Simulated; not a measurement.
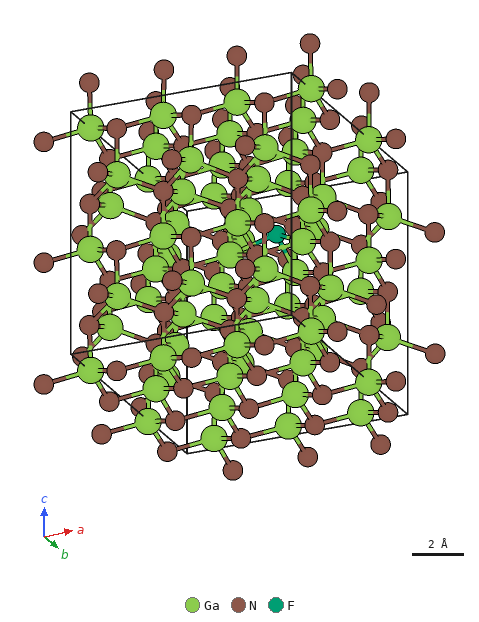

**Figure 1.** The structure as given in the input (ball-and-stick view of the cell of the calculation, seen at an oblique angle; bonded neighbours outside the cell are drawn too).

**Geometry relaxation of Ga48N48F (charge +1) (part 1 of 2)**

- system: Ga48N48F (defect cell, 97 atoms in the cell, total charge +1)
- method: DFT, PBEsol, PAW, plane waves

### What the program printed
```
Pseudopotentials: kind: paw
Functional definition: PBEsol
  exchange = pbesol_x
  correlation = pbesol_c
Crystal: 97 atoms, lattice volume = 1091.808 Å³
Basis set: ecut = 420 eV, 21341 PW (Γ), exchange–correlation on 128×150×144 points (8 copies of the dense FFT grid, shifted against one another)
Bands: 532, of which v1, the nominal top of the filled ones, is band 435 counted from 1 (434 counted from 0)
Symmetry: 1 space group operations
k-points: 1
Non-local potential: Ga, projectors of the file, l = 0: 2, l = 1: 2, l = 2: 3, l = 3: 1
Non-local potential: N, projectors of the file, l = 0: 2, l = 1: 2, l = 2: 1
Non-local potential: F, projectors of the file, l = 0: 2, l = 1: 2, l = 2: 1
PAW form: soft (Blöchl's): semilocal exchange-correlation on the pseudo side does not see the compensation charge
PAW frozen core: Ga, regenerated for the run's functional, and the local potential with it (the file was generated under x = pbe(κ = 0.804, μ = 0.2195149727645171), c = pbe(β = 0.06672455060314922))
PAW frozen core: N, regenerated for the run's functional, and the local potential with it (the file was generated under x = pbe(κ = 0.804, μ = 0.2195149727645171), c = pbe(β = 0.06672455060314922))
PAW frozen core: F, regenerated for the run's functional, and the local potential with it (the file was generated under x = pbe(κ = 0.804, μ = 0.2195149727645171), c = pbe(β = 0.06672455060314922))
PAW one-centre angular grid: Ga, 590 points (default); XC on 64 Gauss nodes
PAW one-centre angular grid: N, 110 points (default); XC on 64 Gauss nodes
PAW one-centre angular grid: F, 110 points (default); XC on 64 Gauss nodes
Initial density: superposition of atomic densities (neutral atoms scaled as one to the charged cell's electrons: chi_scale 0, normalization atom), corrected by the library's trained network
Initial wavefunctions: pseudopotential atomic-orbital guess
Functional: x = pbesol(κ = 0.804, μ = 0.12345679012345678), c = pbesol(β = 0.046)
SCF iter   1: F=—  HF=-198701.678466 eV  |F-HF|=—  |Δ(HF+E_count)|=         —  Δρ=1.91e-2  dr2=5.76e0  ethr=1.77e-3  ⟨swp⟩=6.0  Hψ=1961  notcnv=0
preconditioner: auto → Resta (q_TF=auto, 2.627 Å⁻¹)  ε∞=5.0  [insulator: Δε(μ)=0.154 eV  Ē_g=16.567 eV  σ=0.010 eV  W_gap=1.00  n_scr=330 (ndim 8)  ℏωp=33.1 eV  f_vac=0.009  D(μ)=0.18/eV (n_scr^D=0)  ε∞_Penn≈5.0]
SCF iter   2: F=—  HF=-198700.890761 eV  |F-HF|=—  |Δ(HF+E_count)|=   7.88e-1  Δρ=5.58e-3  dr2=4.05e-1  ethr=6.62e-4  ⟨swp⟩=2.0  Hψ=617  notcnv=0  defer=91
SCF iter   3: F=—  HF=-198700.797126 eV  |F-HF|=—  |Δ(HF+E_count)|=   9.36e-2  Δρ=2.19e-3  dr2=5.12e-2  ethr=4.65e-5  ⟨swp⟩=2.0  Hψ=593  notcnv=0  defer=91
SCF iter   4: F=—  HF=-198700.792776 eV  |F-HF|=—  |Δ(HF+E_count)|=   4.35e-3  Δρ=8.74e-4  dr2=6.09e-3  ethr=5.89e-6  ⟨swp⟩=2.0  Hψ=834  notcnv=0  defer=91
SCF iter   5: F=—  HF=-198700.791683 eV  |F-HF|=—  |Δ(HF+E_count)|=   1.09e-3  Δρ=2.86e-4  dr2=8.86e-4  ethr=7.00e-7  ⟨swp⟩=2.0  Hψ=821  notcnv=0  defer=91
SCF iter   6: F=—  HF=-198700.791673 eV  |F-HF|=—  |Δ(HF+E_count)|=   1.00e-5  Δρ=1.62e-4  dr2=4.13e-4  ethr=1.02e-7  ⟨swp⟩=2.0  Hψ=876  notcnv=0  defer=91
SCF iter   7: F=-198700.791617 eV  HF=-198700.791625 eV  |F-HF|=8.24e-6  |Δ(HF+E_count)|=   4.76e-5  Δρ=3.69e-5  dr2=2.22e-5  ethr=2.59e-9  ⟨swp⟩=16.0  Hψ=5220  notcnv=0
SCF 1 converged in 7 iterations: F = -198700.791617 eV  dr2 = 2.22e-5
  greatest PAW one-centre occupation: 0.997 electrons in one spin orbital (limit 2), on the Ga atom at site 34 (counted from 0), in its partial waves of l = 2
relax step   1: F+E_penalty+E_count = -198700.79161674 eV  Δ(F+E_penalty+E_count) = +0.000e0 eV  max|allowed force component| = 3.439e0 eV/Å  Δτ_max = 0.0000 Å  (7 SCF iters, dr2 threshold 2.25e-5 eV, accepted)
Initial density: handed on by an earlier stage of this run
Initial wavefunctions: those handed on with the density
iter 1 solved again at ethr=8.45e-5 eV; its pass at ethr=3.10e-3 eV (dr2=7.35e-1 eV) is discarded
SCF iter   1: F=—  HF=-198702.343694 eV  |F-HF|=—  |Δ(HF+E_count)|=         —  Δρ=7.91e-3  dr2=7.59e-1  ethr=8.45e-5  ⟨swp⟩=2.0  Hψ=1339  notcnv=0  defer=91
preconditioner: auto → Resta (q_TF=auto, 2.627 Å⁻¹)  ε∞=5.0  [insulator: Δε(μ)=0.066 eV  Ē_g=16.513 eV  σ=0.010 eV  W_gap=0.93  n_scr=330 (ndim 8)  ℏωp=33.1 eV  f_vac=0.007  D(μ)=13.67/eV (n_scr^D=72)  ε∞_Penn≈5.0]
SCF iter   2: F=—  HF=-198702.237199 eV  |F-HF|=—  |Δ(HF+E_count)|=   1.06e-1  Δρ=3.69e-3  dr2=1.56e-1  ethr=8.45e-5  ⟨swp⟩=3.0  Hψ=884  notcnv=0  defer=91
SCF iter   3: F=—  HF=-198702.210932 eV  |F-HF|=—  |Δ(HF+E_count)|=   2.63e-2  Δρ=9.35e-4  dr2=7.70e-3  ethr=1.80e-5  ⟨swp⟩=3.0  Hψ=886  notcnv=0  defer=91
SCF iter   4: F=—  HF=-198702.210595 eV  |F-HF|=—  |Δ(HF+E_count)|=   3.37e-4  Δρ=3.76e-4  dr2=1.33e-3  ethr=8.85e-7  ⟨swp⟩=2.0  Hψ=954  notcnv=0  defer=91
SCF iter   5: F=—  HF=-198702.209776 eV  |F-HF|=—  |Δ(HF+E_count)|=   8.19e-4  Δρ=1.67e-4  dr2=4.44e-4  ethr=1.53e-7  ⟨swp⟩=2.0  Hψ=871  notcnv=0  defer=91
SCF iter   6: F=-198702.209700 eV  HF=-198702.209729 eV  |F-HF|=2.87e-5  |Δ(HF+E_count)|=   4.67e-5  Δρ=6.16e-5  dr2=4.82e-5  ethr=1.15e-8  ⟨swp⟩=15.0  Hψ=4670  notcnv=0
SCF 2 converged in 6 iterations: F = -198702.209700 eV  dr2 = 4.82e-5
relax step   2: F+E_penalty+E_count = -198702.20970045 eV  Δ(F+E_penalty+E_count) = -1.418e0 eV  max|allowed force component| = 1.477e0 eV/Å  Δτ_max = 0.1177 Å  (6 SCF iters, dr2 threshold 1.00e-4 eV, accepted)
SCF iter   1: F=—  HF=-198702.735147 eV  |F-HF|=—  |Δ(HF+E_count)|=         —  Δρ=6.01e-3  dr2=4.14e-1  ethr=5.06e-4  ⟨swp⟩=4.0  Hψ=1087  notcnv=0  defer=91
preconditioner: auto → Resta (q_TF=auto, 2.627 Å⁻¹)  ε∞=5.0  [insulator: Δε(μ)=0.083 eV  Ē_g=16.514 eV  σ=0.010 eV  W_gap=0.97  n_scr=330 (ndim 8)  ℏωp=33.1 eV  f_vac=0.007  D(μ)=6.01/eV (n_scr^D=18)  ε∞_Penn≈5.0]
SCF iter   2: F=—  HF=-198702.667261 eV  |F-HF|=—  |Δ(HF+E_count)|=   6.79e-2  Δρ=2.83e-3  dr2=9.80e-2  ethr=4.76e-5  ⟨swp⟩=2.0  Hψ=617  notcnv=0  defer=91
relax step   3: F+E_penalty+E_count = -198702.64994388 eV  Δ(F+E_penalty+E_count) = -4.402e-1 eV  max|allowed force component| = 6.451e-1 eV/Å  Δτ_max = 0.0769 Å  (6 SCF iters, dr2 threshold 1.00e-4 eV, accepted)
preconditioner: auto → Resta (q_TF=auto, 2.627 Å⁻¹)  ε∞=5.0  [insulator: Δε(μ)=0.080 eV  Ē_g=16.508 eV  σ=0.010 eV  W_gap=0.96  n_scr=330 (ndim 8)  ℏωp=33.1 eV  f_vac=0.007  D(μ)=7.22/eV (n_scr^D=26)  ε∞_Penn≈5.0]
SCF 4 converged in 6 iterations: F = -198702.694369 eV  dr2 = 1.48e-6
relax step   4: F+E_penalty+E_count = -198702.69436881 eV  Δ(F+E_penalty+E_count) = -4.442e-2 eV  max|allowed force component| = 2.018e-1 eV/Å  Δτ_max = 0.0892 Å  (6 SCF iters, dr2 threshold 7.68e-5 eV, accepted)
SCF iter   1: F=—  HF=-198702.709965 eV  |F-HF|=—  |Δ(HF+E_count)|=         —  Δρ=1.87e-3  dr2=3.96e-2  ethr=3.87e-5  ⟨swp⟩=3.0  Hψ=1062  notcnv=0  defer=91
preconditioner: auto → Resta (q_TF=auto, 2.627 Å⁻¹)  ε∞=5.0  [insulator: Δε(μ)=0.070 eV  Ē_g=16.505 eV  σ=0.010 eV  W_gap=0.94  n_scr=330 (ndim 8)  ℏωp=33.1 eV  f_vac=0.007  D(μ)=11.39/eV (n_scr^D=44)  ε∞_Penn≈5.0]
SCF iter   2: F=—  HF=-198702.702021 eV  |F-HF|=—  |Δ(HF+E_count)|=   7.94e-3  Δρ=8.85e-4  dr2=9.71e-3  ethr=4.55e-6  ⟨swp⟩=2.0  Hψ=1042  notcnv=0  defer=91
SCF iter   3: F=—  HF=-198702.700662 eV  |F-HF|=—  |Δ(HF+E_count)|=   1.36e-3  Δρ=1.34e-4  dr2=1.93e-4  ethr=1.12e-6  ⟨swp⟩=2.0  Hψ=882  notcnv=0  defer=91
SCF iter   4: F=—  HF=-198702.701543 eV  |F-HF|=—  |Δ(HF+E_count)|=   8.82e-4  Δρ=6.59e-5  dr2=3.17e-5  ethr=2.22e-8  ⟨swp⟩=2.0  Hψ=876  notcnv=0  defer=91
iter 5 did not close the SCF: its close was put off for the readings that it lacked (scf_convergence_deferred on its scf_iter line)
SCF iter   5: F=-198702.701519 eV  HF=-198702.701521 eV  |F-HF|=2.39e-6  |Δ(HF+E_count)|=   2.22e-5  Δρ=1.89e-5  dr2=3.31e-6  ethr=3.65e-9  ⟨swp⟩=2.0  Hψ=876  notcnv=0  defer=91
SCF iter   6: F=-198702.701521 eV  HF=-198702.701521 eV  |F-HF|=8.26e-8  |Δ(HF+E_count)|=   5.83e-7  Δρ=7.33e-6  dr2=4.77e-7  ethr=3.81e-10  ⟨swp⟩=12.0  Hψ=3888  notcnv=0
SCF 5 converged in 6 iterations: F = -198702.701521 eV  dr2 = 4.77e-7
relax step   5: F+E_penalty+E_count = -198702.70152075 eV  Δ(F+E_penalty+E_count) = -7.152e-3 eV  max|allowed force component| = 4.917e-2 eV/Å  Δτ_max = 0.0378 Å  (6 SCF iters, dr2 threshold 3.98e-6 eV, accepted)
SCF iter   1: F=—  HF=-198702.701037 eV  |F-HF|=—  |Δ(HF+E_count)|=         —  Δρ=4.79e-4  dr2=1.11e-3  ethr=3.23e-6  ⟨swp⟩=2.0  Hψ=1061  notcnv=0  defer=91
preconditioner: auto → Resta (q_TF=auto, 2.627 Å⁻¹)  ε∞=5.0  [insulator: Δε(μ)=0.075 eV  Ē_g=16.505 eV  σ=0.010 eV  W_gap=0.95  n_scr=330 (ndim 8)  ℏωp=33.1 eV  f_vac=0.007  D(μ)=9.19/eV (n_scr^D=30)  ε∞_Penn≈5.0]
SCF iter   2: F=—  HF=-198702.700790 eV  |F-HF|=—  |Δ(HF+E_count)|=   2.47e-4  Δρ=2.33e-4  dr2=2.64e-4  ethr=1.28e-7  ⟨swp⟩=2.0  Hψ=614  notcnv=0  defer=91
SCF iter   3: F=—  HF=-198702.700749 eV  |F-HF|=—  |Δ(HF+E_count)|=   4.08e-5  Δρ=2.08e-5  dr2=4.74e-6  ethr=3.04e-8  ⟨swp⟩=2.0  Hψ=876  notcnv=0  defer=91
SCF iter   4: F=—  HF=-198702.702766 eV  |F-HF|=—  |Δ(HF+E_count)|=   2.02e-3  Δρ=1.30e-5  dr2=1.14e-6  ethr=5.45e-10  ⟨swp⟩=2.0  Hψ=876  notcnv=0  defer=91
iter 5 did not close the SCF: its close was put off for the readings that it lacked (scf_convergence_deferred on its scf_iter line)
SCF iter   5: F=-198702.702765 eV  HF=-198702.702765 eV  |F-HF|=4.89e-8  |Δ(HF+E_count)|=   1.21e-6  Δρ=2.40e-6  dr2=8.41e-8  ethr=1.31e-10  ⟨swp⟩=2.0  Hψ=876  notcnv=0  defer=91
SCF iter   6: F=-198702.702765 eV  HF=-198702.702765 eV  |F-HF|=1.72e-9  |Δ(HF+E_count)|=  9.31e-10  Δρ=9.38e-7  dr2=7.81e-9  ethr=9.67e-12  ⟨swp⟩=10.0  Hψ=3309  notcnv=0
SCF 6 converged in 6 iterations: F = -198702.702765 eV  dr2 = 7.81e-9
relax step   6: F+E_penalty+E_count = -198702.70276474 eV  Δ(F+E_penalty+E_count) = -1.244e-3 eV  max|allowed force component| = 7.628e-3 eV/Å  Δτ_max = 0.0043 Å  (6 SCF iters, accepted)
```

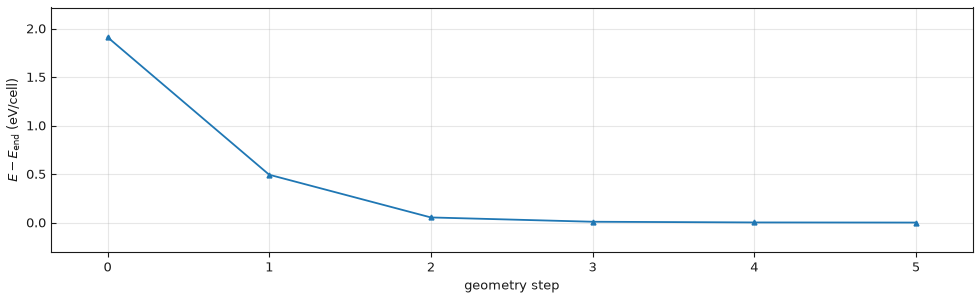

**Figure 2.** Progress of the relaxation, step by step (the first geometry is step 0 here and step 1 in the log).

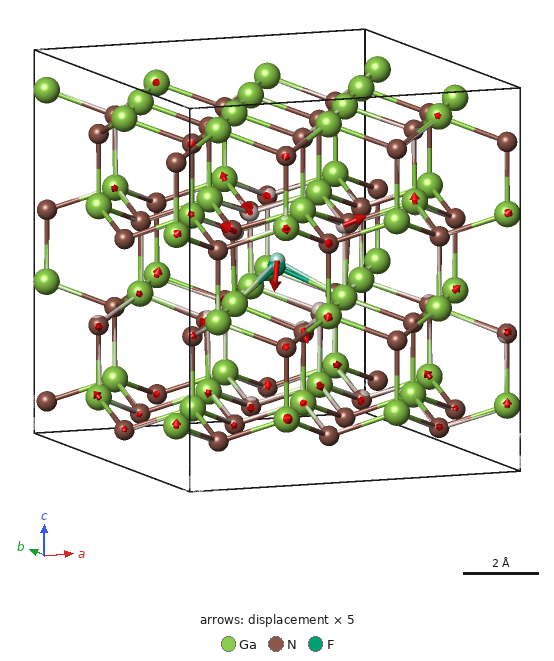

**Figure 3.** Start (faint) and end (solid) with the displacements as red arrows, magnified 5 times (ball-and-stick view of the cell of the calculation (origin shifted), seen slightly off an axis). The largest move is that of F97, 0.17 Å. Largest moves by element: F 0.17 Å, N 0.15 Å, Ga 0.07 Å. The lattice vectors keep their values. Distances before and after: Ga4–N66 2.007 → 1.890 Å, Ga24–N68 1.999 → 1.888 Å, Ga8–N60 1.990 → 1.881 Å, Ga9–N81 2.036 → 1.948 Å. Among the angles that change: N66–Ga22–N68 107.9° → 117.3°, N68–Ga43–F97 62.3° → 70.4°, N60–Ga18–N68 110.0° → 118.1°. After 5 geometry steps the energy has fallen by 1.911 eV per cell of the calculation. The largest force component goes from 3.4 to 0.0076 eV/Å. (Atoms are counted from 1 in the order of the input.)

```
SCF converged after 6 iterations
Free energy (F): -198702.702765 eV
Harris-Foulkes:  -198702.702765 eV  (|F-HF|=1.72e-9)
Internal energy: -198702.698211 eV  (E = F + TS)
E sigma→0 (E₀):  -198702.700488 eV
Entropy (-TS):   -0.004553 eV (-0.047 meV/atom)
Fermi energy:    9.492243 eV
--- Per-component energies (eV) ---
  E_band       = -278.199931
  E_kinetic    = 12041.385064
  E_local      = -93965.094294  (includes V_loc(G=0)·N_el)
  E_nonlocal   = 22899.716186
  E_hartree    = 43156.427940
  E_xc         = -6199.192200
  E_vxc        = -6516.016136  (∫ρ·V_xc dr)
  E_paw        = -99842.302233  (= ΣΔE_a)
  E_vpaw       = -21051.052183  (= ΣTr[D̂ρ^β])
  E_aug_tail   = 0.004403  (compensation charges beyond the density's cutoff)
  E_ewald      = -76836.457198
  E_core_change = 42.814122  (= ΣΔE_core)
  E_smearing   = -0.004553  (= −TS)
  E_closure    = 0.000000  (closes the sum)
  E_deformation_potential = 18.156587  (in the stress; not in F)
  Σ components = -198702.702765   (vs F -198702.702765, Δ=0.00e0)
--- Forces (eV/Å), atoms counted from 1 ---
  atom   1  Ga     0.00329692    -0.00152691     0.00002261
  atom   2  Ga     0.00172743    -0.00040883    -0.00030610
  atom   3  Ga     0.00262601     0.00017569     0.00080286
  atom   4  Ga    -0.00012811     0.00052265     0.00004571
  atom   5  Ga     0.00436518     0.00063279     0.00067100
  atom   6  Ga     0.00209461    -0.00087242     0.00010587
  atom   7  Ga     0.00413751    -0.00047790     0.00025255
  atom   8  Ga     0.00039267    -0.00112284    -0.00059907
  atom   9  Ga     0.00587262    -0.00040629     0.00049441
  atom  10  Ga     0.00013014    -0.00032845    -0.00095052
  atom  11  Ga     0.00528101    -0.00193634     0.00112173
  atom  12  Ga     0.00229862    -0.00083864    -0.00158397
  atom  13  Ga     0.00388938     0.00001028     0.00148568
  atom  14  Ga     0.00040668    -0.00085764    -0.00036865
  atom  15  Ga     0.00495956    -0.00184836    -0.00142139
  atom  16  Ga     0.00125904    -0.00075792    -0.00027146
  atom  17  Ga     0.00543534     0.00015897    -0.00134869
  atom  18  Ga    -0.00100161    -0.00091821    -0.00011641
  atom  19  Ga     0.00581590    -0.00239178     0.00136578
  atom  20  Ga     0.00320583    -0.00102290    -0.00070334
  atom  21  Ga     0.00565637    -0.00042057    -0.00076389
  atom  22  Ga     0.00186954     0.00201060    -0.00010212
  atom  23  Ga     0.00461317    -0.00061650     0.00221047
  atom  24  Ga     0.00240702    -0.00081795    -0.00142924
  atom  25  Ga    -0.00415688     0.00034357     0.00191028
  atom  26  Ga    -0.00131256    -0.00080276    -0.00002094
  atom  27  Ga    -0.00323877    -0.00200889     0.00243029
  atom  28  Ga    -0.00241742    -0.00051997    -0.00088109
  atom  29  Ga    -0.00502959     0.00020479     0.00165534
  atom  30  Ga    -0.00191309     0.00030031    -0.00069892
  atom  31  Ga    -0.00149592     0.00123393     0.00088950
  atom  32  Ga    -0.00391183    -0.00096134    -0.00149410
  atom  33  Ga    -0.00279766     0.00001466     0.00127088
  atom  34  Ga    -0.00231361     0.00189260     0.00000308
  atom  35  Ga    -0.00310850     0.00229902    -0.00383252
  atom  36  Ga    -0.00222718     0.00021129    -0.00351329
  atom  37  Ga    -0.00472564    -0.00029290     0.00157880
  atom  38  Ga    -0.00342585    -0.00055633    -0.00048400
  atom  39  Ga    -0.00242450    -0.00087506     0.00194106
  atom  40  Ga    -0.00217704    -0.00152099    -0.00038206
  atom  41  Ga    -0.00406597     0.00278845    -0.00540762
  atom  42  Ga    -0.00393536     0.00089736    -0.00229206
  atom  43  Ga    -0.00681206    -0.00479240    -0.00335436
  atom  44  Ga    -0.00360359    -0.00076374    -0.00291886
  atom  45  Ga    -0.00144367     0.00022830     0.00076462
  atom  46  Ga    -0.00261626     0.00010084    -0.00020829
  atom  47  Ga    -0.00398319    -0.00005995     0.00143006
  atom  48  Ga    -0.00201295     0.00036338    -0.00051608
  atom  49  N     -0.00308309     0.00034549    -0.00047389
  atom  50  N      0.00024791     0.00081559    -0.00081951
  atom  51  N     -0.00245779     0.00061685     0.00007289
  atom  52  N     -0.00000448     0.00186194    -0.00124523
  atom  53  N     -0.00362559     0.00060179     0.00040732
  atom  54  N      0.00068491     0.00000135    -0.00069345
  atom  55  N     -0.00373093     0.00088472     0.00094134
  atom  56  N     -0.00192522    -0.00122259     0.00054652
  atom  57  N     -0.00333453     0.00007662     0.00097014
  atom  58  N     -0.00019534     0.00134865    -0.00035754
  atom  59  N     -0.00405275    -0.00021737     0.00168864
  atom  60  N     -0.00300846     0.00038343     0.00017543
  atom  61  N     -0.00466644     0.00067725     0.00168350
  atom  62  N      0.00165865     0.00026574    -0.00079747
  atom  63  N     -0.00353066     0.00283821    -0.00024626
  atom  64  N     -0.00201652    -0.00029479    -0.00016924
  atom  65  N     -0.00264134     0.00011976     0.00062618
  atom  66  N      0.00615072    -0.00286613     0.00119369
  atom  67  N     -0.00406416    -0.00056150     0.00137417
  atom  68  N     -0.00000771     0.00340612    -0.00119746
  atom  69  N     -0.00383443     0.00059000    -0.00079011
  atom  70  N     -0.00096333     0.00066510     0.00026212
  atom  71  N     -0.00337566     0.00131426    -0.00107446
  atom  72  N     -0.00139772    -0.00025922     0.00061068
  atom  73  N      0.00196544     0.00122836    -0.00120065
  atom  74  N      0.00106973     0.00141994    -0.00026491
  atom  75  N      0.00435460    -0.00138598    -0.00002375
  atom  76  N      0.00207219    -0.00017793    -0.00058199
  atom  77  N      0.00223412    -0.00029517    -0.00075284
  atom  78  N      0.00142791     0.00091366    -0.00093210
  atom  79  N      0.00238890     0.00077981    -0.00040797
  atom  80  N      0.00241333     0.00087543     0.00073621
  atom  81  N      0.00163884     0.00049988     0.00032287
  atom  82  N      0.00309139    -0.00047637    -0.00036422
  atom  83  N      0.00174508     0.00023319    -0.00092395
  atom  84  N      0.00141092     0.00048705     0.00017541
  atom  85  N      0.00203181    -0.00076818    -0.00059228
  atom  86  N      0.00140290     0.00016164    -0.00099473
  atom  87  N      0.00217939     0.00321106    -0.00065176
  atom  88  N      0.00219463    -0.00013956     0.00187625
  atom  89  N      0.00698560    -0.00077529     0.00342357
  atom  90  N      0.00418191    -0.00002769     0.00087646
  atom  91  N     -0.00008952     0.00059543    -0.00055133
  atom  92  N      0.00202975     0.00019127     0.00004181
  atom  93  N     -0.00683483    -0.00516374     0.00431224
  atom  94  N      0.00218339    -0.00109133     0.00081709
  atom  95  N      0.00237285     0.00224527    -0.00082680
  atom  96  N      0.00195506     0.00005817    -0.00032053
  atom  97  F      0.00128916     0.00233620     0.00762809
  max |Σ_I F_I| component: 1.77e-5 eV/Å
--- Charged-cell corrections in eV (Makov–Payne, q = +1.000 e, ε = 9.500) ---
  F (periodic)     = -198702.702765  (uncorrected; the corrections below are reported, never added to it)
  E_corr1          = +0.207719  (monopole, q²α_M/2εL)
  F Makov-Payne    = -198702.495046  (F + E_corr1; no measured alignment; for a localised charge, not one spread in a band: unchecked)
--- Band table (eV) ---
```

Timing: the PBEsol relaxation behind this (97 atoms in its input) took 13 s of wall time on one NVIDIA H100 GPU, with 4 threads of AMD EPYC 7R13. The command was `dft run in.yaml --threads 4 --pin off --max-ram 42750MiB --runs-dir r --events-out ev --progress --plain --backend cuda --devices 0, --max-vram 37GiB`. The host was shared, and the program was a development build.
